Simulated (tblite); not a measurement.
## Run report: C6H6O3, geometry relaxation

- system: C6H6O3
- method: GFN2-xTB geometry optimisation, gas phase (tblite 0.8.0)

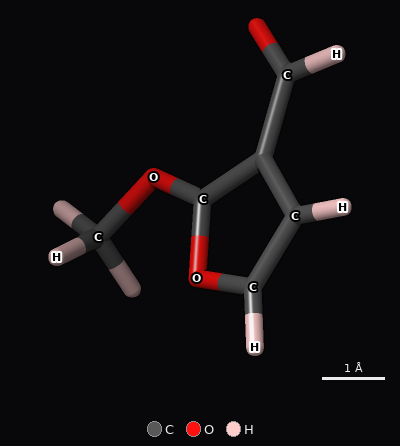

The structure as given in the input (stick view, seen at a tilt). Bond lengths as drawn: C–C 1.37 to 1.44 Å, C–H 1.07 to 1.11 Å and C–O 1.23 to 1.43 Å.

Input
```
{"job": {"xc": "GFN2-xTB", "basis": "xTB", "kind": "relax"}, "charge": 0, "multiplicity": 1}
C      2.412400    -0.743100    -0.468100
O      1.071700    -1.123400    -0.148200
C      0.191800    -0.150600    -0.025700
O      0.624200     1.133900    -0.250400
C     -0.439400     1.950900    -0.073600
C     -1.568400     1.228100     0.230700
C     -1.165200    -0.136800     0.265100
C     -1.980500    -1.289100     0.558900
O     -1.588300    -2.458500     0.573400
H      2.822400    -0.092000     0.311500
H      2.435600    -0.250800    -1.447300
H      3.013100    -1.648000    -0.519600
H     -0.242000     3.007300    -0.210600
H     -2.544000     1.636100     0.411800
H     -3.047800    -1.056100     0.770100
```

The first line tells a small driver script what to run in tblite; the rest is the geometry in Å.

Run as:
```bash
OMP_NUM_THREADS=1 python <driver script> task.json out
```

What the program printed
```
step      E/eV     max force
  0    -763.80638    1.852
  1    -763.85184    2.125
  2    -763.88329    0.374
  3    -763.88810    0.222
  4    -763.89318    0.204
  5    -763.89857    0.250
  6    -763.90061    0.122
  7    -763.90267    0.118
  8    -763.90397    0.117
  9    -763.90456    0.054
 10    -763.90493    0.047
 11    -763.90536    0.083
 12    -763.90586    0.091
 13    -763.90637    0.057
 14    -763.90681    0.048
 15    -763.90715    0.043
 16    -763.90742    0.041
 17    -763.90767    0.039
 18    -763.90767    0.039
 19    -763.90778    0.033
 20    -763.90798    0.029
 21    -763.90805    0.026
 22    -763.90822    0.044
 23    -763.90831    0.033
 24    -763.90839    0.025
 25    -763.90844    0.018
 26    -763.90848    0.020
 27    -763.90852    0.019
 28    -763.90857    0.024
 29    -763.90863    0.025
 30    -763.90869    0.027
 31    -763.90875    0.019
 32    -763.90880    0.017
 33    -763.90884    0.020
 34    -763.90889    0.025
 35    -763.90894    0.018
 36    -763.90896    0.009
 37    -763.90897    0.006
 38    -763.90898    0.007
 39    -763.90898    0.006
 40    -763.90899    0.005
 41    -763.90899    0.005
 42    -763.90899    0.004
```

Trajectory as extended XYZ (Å, eV, eV/Å), 12 frames, from step=0 to step=42
```
15
Properties=species:S:1:pos:R:3:forces:R:3 step=0 energy=-763.80638
C     2.4124   -0.7431   -0.4681   -0.2440   0.0260  -0.0170
O     1.0717   -1.1234   -0.1482    0.1590  -0.2220   0.0550
C     0.1918   -0.1506   -0.0257    0.5310   1.3750  -0.4070
O     0.6242    1.1339   -0.2504   -0.2720  -1.0170   0.2920
C    -0.4394    1.9509   -0.0736   -0.9640  -0.0910   0.1140
C    -1.5684    1.2281    0.2307    1.0380   0.9990  -0.2510
C    -1.1652   -0.1368    0.2651    0.0840  -0.5710   0.0980
C    -1.9805   -1.2891    0.5589    0.3610  -1.7350  -0.0120
O    -1.5883   -2.4585    0.5734   -0.5780   1.7600   0.0050
H     2.8224   -0.0920    0.3115   -0.0760   0.0550  -0.1660
H     2.4356   -0.2508   -1.4473    0.0380   0.0910   0.1880
H     3.0131   -1.6480   -0.5196   -0.2070  -0.1430   0.0630
H    -0.2420    3.0073   -0.2106   -0.1870  -0.3930   0.0720
H    -2.5440    1.6361    0.4118    0.0800  -0.1560   0.0000
H    -3.0478   -1.0561    0.7701    0.2370   0.0200  -0.0340
15
Properties=species:S:1:pos:R:3:forces:R:3 step=3 energy=-763.88810
C     2.4068   -0.7444   -0.4680   -0.0770  -0.0160   0.0110
O     1.0718   -1.1227   -0.1459   -0.0020   0.0180   0.0340
C     0.1998   -0.1315   -0.0342    0.0120   0.1550  -0.0770
O     0.6199    1.1224   -0.2441    0.0650   0.0420   0.0390
C    -0.4484    1.9525   -0.0749   -0.1290  -0.1560   0.0000
C    -1.5566    1.2378    0.2293    0.2040   0.0050  -0.0130
C    -1.1590   -0.1429    0.2660    0.0430  -0.0560   0.0100
C    -1.9793   -1.3009    0.5571    0.1040  -0.0110  -0.0550
O    -1.5934   -2.4453    0.5744   -0.0530   0.0670   0.0180
H     2.8197   -0.0900    0.3059   -0.0510   0.0460  -0.0990
H     2.4367   -0.2471   -1.4419    0.0140   0.0770   0.0850
H     3.0050   -1.6521   -0.5173   -0.1910  -0.1010   0.0500
H    -0.2479    2.9966   -0.2086   -0.0880  -0.0230   0.0130
H    -2.5382    1.6303    0.4112    0.0640  -0.1070   0.0000
H    -3.0412   -1.0547    0.7691    0.0850   0.0600  -0.0170
15
Properties=species:S:1:pos:R:3:forces:R:3 step=7 energy=-763.90267
C     2.3969   -0.7476   -0.4665    0.0330   0.0050   0.0010
O     1.0672   -1.1170   -0.1410    0.0200  -0.0020  -0.0280
C     0.2074   -0.1196   -0.0423    0.0350  -0.0660   0.0570
O     0.6306    1.1319   -0.2412   -0.0320   0.0140  -0.0390
C    -0.4493    1.9477   -0.0783    0.0420   0.0690   0.0270
C    -1.5459    1.2280    0.2317   -0.0390   0.0120  -0.0210
C    -1.1455   -0.1470    0.2635    0.0140   0.0230  -0.0260
C    -1.9685   -1.2981    0.5509    0.0470  -0.1060   0.0240
O    -1.5971   -2.4468    0.5764   -0.0050   0.0290  -0.0140
H     2.8123   -0.0814    0.2931    0.0180  -0.0170   0.0570
H     2.4377   -0.2349   -1.4307   -0.0240  -0.0390  -0.0440
H     2.9694   -1.6705   -0.5082   -0.0350  -0.0270   0.0070
H    -0.2663    2.9931   -0.2061   -0.0400   0.0730  -0.0050
H    -2.5281    1.6103    0.4119   -0.0510  -0.0350   0.0210
H    -3.0253   -1.0402    0.7650    0.0170   0.0660  -0.0170
15
Properties=species:S:1:pos:R:3:forces:R:3 step=11 energy=-763.90536
C     2.3992   -0.7480   -0.4662   -0.0050  -0.0180   0.0000
O     1.0692   -1.1160   -0.1432   -0.0170   0.0120   0.0120
C     0.2111   -0.1189   -0.0389    0.0010   0.0630  -0.0320
O     0.6294    1.1355   -0.2443    0.0150   0.0220   0.0160
C    -0.4496    1.9530   -0.0753   -0.0470  -0.0120  -0.0080
C    -1.5463    1.2283    0.2291    0.0010  -0.0120   0.0130
C    -1.1417   -0.1465    0.2614    0.0000  -0.0110   0.0150
C    -1.9622   -1.3005    0.5512   -0.0200   0.0800  -0.0130
O    -1.5965   -2.4493    0.5754    0.0170  -0.0280   0.0010
H     2.8138   -0.0843    0.2977    0.0200  -0.0340  -0.0060
H     2.4356   -0.2396   -1.4338    0.0220  -0.0290   0.0010
H     2.9593   -1.6780   -0.5057    0.0300  -0.0060  -0.0040
H    -0.2759    3.0014   -0.2060   -0.0150  -0.0070   0.0030
H    -2.5323    1.6001    0.4150   -0.0160  -0.0140   0.0050
H    -3.0176   -1.0292    0.7616    0.0130  -0.0060  -0.0020
15
Properties=species:S:1:pos:R:3:forces:R:3 step=15 energy=-763.90715
C     2.4012   -0.7549   -0.4659    0.0110  -0.0190  -0.0030
O     1.0679   -1.1090   -0.1428    0.0120  -0.0040   0.0020
C     0.2145   -0.1077   -0.0426    0.0200  -0.0230   0.0220
O     0.6274    1.1482   -0.2431   -0.0120   0.0110  -0.0140
C    -0.4592    1.9578   -0.0750    0.0090   0.0150   0.0000
C    -1.5503    1.2264    0.2309   -0.0130   0.0140   0.0130
C    -1.1364   -0.1440    0.2623   -0.0050   0.0090  -0.0190
C    -1.9565   -1.2961    0.5486    0.0020  -0.0370   0.0100
O    -1.5951   -2.4472    0.5742    0.0060   0.0250  -0.0080
H     2.8216   -0.0979    0.3003    0.0190   0.0050  -0.0320
H     2.4404   -0.2535   -1.4366    0.0380   0.0130   0.0150
H     2.9591   -1.6866   -0.5048   -0.0100  -0.0270   0.0040
H    -0.2902    3.0066   -0.2049   -0.0190   0.0150   0.0020
H    -2.5399    1.5861    0.4191   -0.0170   0.0150   0.0000
H    -3.0091   -1.0203    0.7583   -0.0380  -0.0130   0.0070
15
Properties=species:S:1:pos:R:3:forces:R:3 step=19 energy=-763.90778
C     2.4028   -0.7585   -0.4662    0.0200   0.0010  -0.0030
O     1.0686   -1.1077   -0.1423    0.0150   0.0100  -0.0030
C     0.2162   -0.1052   -0.0420   -0.0220  -0.0070   0.0100
O     0.6264    1.1522   -0.2438   -0.0210  -0.0140  -0.0020
C    -0.4621    1.9599   -0.0750    0.0010   0.0080   0.0070
C    -1.5522    1.2270    0.2326    0.0010   0.0110  -0.0090
C    -1.1356   -0.1429    0.2613   -0.0160   0.0050   0.0070
C    -1.9561   -1.2957    0.5487   -0.0100   0.0250  -0.0010
O    -1.5936   -2.4457    0.5732    0.0080  -0.0200  -0.0010
H     2.8260   -0.1013    0.2978    0.0200   0.0050  -0.0090
H     2.4458   -0.2561   -1.4360    0.0220   0.0040   0.0000
H     2.9589   -1.6915   -0.5043   -0.0190  -0.0270   0.0040
H    -0.2956    3.0092   -0.2044   -0.0150   0.0090   0.0020
H    -2.5436    1.5843    0.4202    0.0130   0.0090  -0.0030
H    -3.0103   -1.0200    0.7582    0.0020  -0.0210   0.0020
15
Properties=species:S:1:pos:R:3:forces:R:3 step=22 energy=-763.90822
C     2.4052   -0.7585   -0.4666   -0.0090  -0.0050   0.0030
O     1.0697   -1.1060   -0.1424    0.0040   0.0050   0.0010
C     0.2145   -0.1058   -0.0410   -0.0010   0.0070  -0.0040
O     0.6247    1.1510   -0.2442    0.0000   0.0290   0.0040
C    -0.4621    1.9609   -0.0743   -0.0060  -0.0100  -0.0060
C    -1.5526    1.2280    0.2317   -0.0030   0.0000   0.0090
C    -1.1377   -0.1425    0.2623    0.0110   0.0030  -0.0050
C    -1.9571   -1.2960    0.5489   -0.0060   0.0340   0.0000
O    -1.5928   -2.4454    0.5728    0.0180  -0.0400  -0.0020
H     2.8301   -0.1005    0.2963    0.0140  -0.0130  -0.0080
H     2.4501   -0.2557   -1.4364    0.0150  -0.0110   0.0020
H     2.9556   -1.6955   -0.5036   -0.0100   0.0050   0.0020
H    -0.2979    3.0109   -0.2041   -0.0030  -0.0080   0.0010
H    -2.5429    1.5866    0.4199   -0.0070   0.0120   0.0000
H    -3.0112   -1.0234    0.7587   -0.0180  -0.0070   0.0040
15
Properties=species:S:1:pos:R:3:forces:R:3 step=26 energy=-763.90848
C     2.4060   -0.7592   -0.4666    0.0040  -0.0040  -0.0010
O     1.0702   -1.1034   -0.1422   -0.0070   0.0070   0.0000
C     0.2141   -0.1040   -0.0412   -0.0020   0.0100   0.0020
O     0.6237    1.1534   -0.2440   -0.0040  -0.0010   0.0000
C    -0.4638    1.9613   -0.0747   -0.0140   0.0030   0.0040
C    -1.5540    1.2287    0.2326    0.0040   0.0000  -0.0020
C    -1.1384   -0.1419    0.2626   -0.0050   0.0020   0.0020
C    -1.9576   -1.2965    0.5492    0.0090  -0.0120  -0.0030
O    -1.5907   -2.4458    0.5719   -0.0010   0.0170  -0.0020
H     2.8360   -0.1025    0.2941    0.0010  -0.0090   0.0090
H     2.4561   -0.2575   -1.4366   -0.0060  -0.0100  -0.0070
H     2.9516   -1.6985   -0.5026    0.0070  -0.0090   0.0000
H    -0.3004    3.0111   -0.2037   -0.0010   0.0120  -0.0020
H    -2.5436    1.5905    0.4198   -0.0050  -0.0040   0.0020
H    -3.0137   -1.0277    0.7594    0.0200   0.0000  -0.0040
15
Properties=species:S:1:pos:R:3:forces:R:3 step=30 energy=-763.90869
C     2.4069   -0.7615   -0.4667   -0.0020  -0.0060   0.0020
O     1.0692   -1.0998   -0.1420    0.0060  -0.0140   0.0020
C     0.2135   -0.1001   -0.0410    0.0100  -0.0080  -0.0010
O     0.6213    1.1573   -0.2437    0.0040   0.0080  -0.0040
C    -0.4675    1.9638   -0.0745    0.0090   0.0050   0.0040
C    -1.5563    1.2296    0.2335   -0.0010   0.0100  -0.0070
C    -1.1389   -0.1404    0.2627    0.0070   0.0050   0.0000
C    -1.9551   -1.2969    0.5483    0.0020   0.0100   0.0010
O    -1.5873   -2.4455    0.5707    0.0210  -0.0160  -0.0050
H     2.8403   -0.1078    0.2950   -0.0060   0.0030  -0.0050
H     2.4586   -0.2627   -1.4381   -0.0020   0.0010   0.0070
H     2.9503   -1.7026   -0.5017   -0.0130  -0.0070   0.0010
H    -0.3031    3.0135   -0.2039   -0.0130   0.0090   0.0010
H    -2.5457    1.5914    0.4205   -0.0120  -0.0090   0.0040
H    -3.0106   -1.0303    0.7589   -0.0120   0.0090   0.0010
15
Properties=species:S:1:pos:R:3:forces:R:3 step=34 energy=-763.90889
C     2.4074   -0.7653   -0.4663   -0.0070  -0.0010   0.0010
O     1.0687   -1.0980   -0.1412   -0.0110   0.0100   0.0030
C     0.2143   -0.0967   -0.0411   -0.0030   0.0100  -0.0010
O     0.6201    1.1620   -0.2441    0.0040  -0.0050   0.0030
C    -0.4700    1.9675   -0.0736   -0.0030  -0.0060  -0.0050
C    -1.5584    1.2317    0.2332    0.0080  -0.0100   0.0060
C    -1.1382   -0.1378    0.2630   -0.0020  -0.0020  -0.0020
C    -1.9517   -1.2970    0.5476    0.0030   0.0020  -0.0020
O    -1.5801   -2.4449    0.5682   -0.0020   0.0250  -0.0010
H     2.8435   -0.1127    0.2946   -0.0040   0.0030  -0.0030
H     2.4610   -0.2677   -1.4381   -0.0010   0.0030   0.0030
H     2.9461   -1.7091   -0.5006   -0.0070  -0.0050   0.0010
H    -0.3090    3.0180   -0.2038   -0.0040  -0.0070   0.0020
H    -2.5496    1.5900    0.4219    0.0150  -0.0090  -0.0040
H    -3.0085   -1.0319    0.7583    0.0130  -0.0090  -0.0020
15
Properties=species:S:1:pos:R:3:forces:R:3 step=38 energy=-763.90898
C     2.4067   -0.7671   -0.4659   -0.0010   0.0030   0.0000
O     1.0674   -1.0966   -0.1405    0.0010  -0.0010   0.0000
C     0.2146   -0.0944   -0.0413    0.0010  -0.0010   0.0010
O     0.6201    1.1641   -0.2440    0.0000   0.0010  -0.0010
C    -0.4710    1.9685   -0.0738    0.0020   0.0010  -0.0010
C    -1.5584    1.2319    0.2336    0.0000   0.0020   0.0000
C    -1.1376   -0.1366    0.2628    0.0000   0.0000   0.0000
C    -1.9498   -1.2960    0.5470    0.0010  -0.0020  -0.0010
O    -1.5763   -2.4431    0.5669    0.0040  -0.0060   0.0000
H     2.8441   -0.1145    0.2941   -0.0010   0.0000   0.0020
H     2.4616   -0.2696   -1.4377   -0.0030   0.0000  -0.0020
H     2.9429   -1.7125   -0.4999   -0.0060   0.0010   0.0020
H    -0.3123    3.0192   -0.2034    0.0030   0.0010   0.0000
H    -2.5498    1.5882    0.4221    0.0000   0.0030  -0.0010
H    -3.0066   -1.0334    0.7580    0.0000  -0.0010   0.0010
15
Properties=species:S:1:pos:R:3:forces:R:3 step=42 energy=-763.90899
C     2.4061   -0.7669   -0.4659   -0.0010  -0.0020   0.0010
O     1.0671   -1.0963   -0.1404   -0.0010   0.0000   0.0010
C     0.2146   -0.0941   -0.0410   -0.0010   0.0000  -0.0020
O     0.6202    1.1644   -0.2441   -0.0010  -0.0010   0.0010
C    -0.4708    1.9688   -0.0741   -0.0010   0.0000   0.0020
C    -1.5583    1.2322    0.2337   -0.0010   0.0000  -0.0020
C    -1.1376   -0.1364    0.2628   -0.0010   0.0010   0.0010
C    -1.9490   -1.2965    0.5467    0.0010   0.0000   0.0020
O    -1.5748   -2.4434    0.5666    0.0020   0.0020  -0.0010
H     2.8438   -0.1148    0.2946   -0.0020   0.0000  -0.0030
H     2.4610   -0.2698   -1.4380    0.0000   0.0000   0.0030
H     2.9410   -1.7129   -0.4993    0.0030   0.0000  -0.0010
H    -0.3121    3.0195   -0.2034    0.0030   0.0000  -0.0010
H    -2.5496    1.5886    0.4219    0.0000   0.0030   0.0000
H    -3.0059   -1.0343    0.7580    0.0010  -0.0040  -0.0010
```

Results in brief

- outcome: converged
- total energy: −763.9090 eV
- hardware: 1 CPU thread, shared host
- peak memory: 1 GiB

Time and hardware: the GFN2-xTB geometry optimisation behind this (15 atoms in its input) took 0.21 s on one thread of Intel Xeon Platinum 8488C. The machine was shared, so the time is rough.
